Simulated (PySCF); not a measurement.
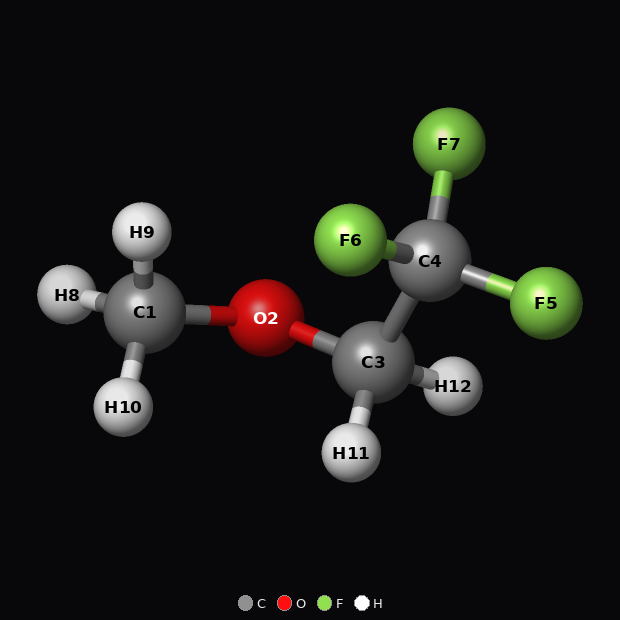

Atoms carry their numbers in the input. Computed geometry: PBE0-D3(BJ)/def2-SVP optimisation. No frequency run is at hand to confirm it as a minimum.

### What is the geometry at C1?

C1 has 4 neighbours (O2 at 1.40, H8 at 1.10, H9 at 1.10, H10 at 1.11 Å); the arrangement is tetrahedral.

### How are the neighbours of atom 3 arranged?

C3 has 4 neighbours (O2 at 1.38, C4 at 1.52, H11 at 1.11, H12 at 1.10 Å); the arrangement is tetrahedral.

### What is the geometry at O2?

O2 has 2 neighbours (C1 at 1.40, C3 at 1.38 Å); the arrangement is bent.

### How are the neighbours of atom 4 arranged?

C4 has 4 neighbours (C3 at 1.52, F5 at 1.34, F6 at 1.34, F7 at 1.33 Å); the arrangement is tetrahedral.

### What is the dihedral angle C1–O2–C3–C4?

76° in size, that is gauche.

Time and hardware: the PBE0-D3(BJ)/def2-SVP geometry optimisation behind this (12 atoms in its input) needed 26 s (wall time) on one thread (processor not recorded).
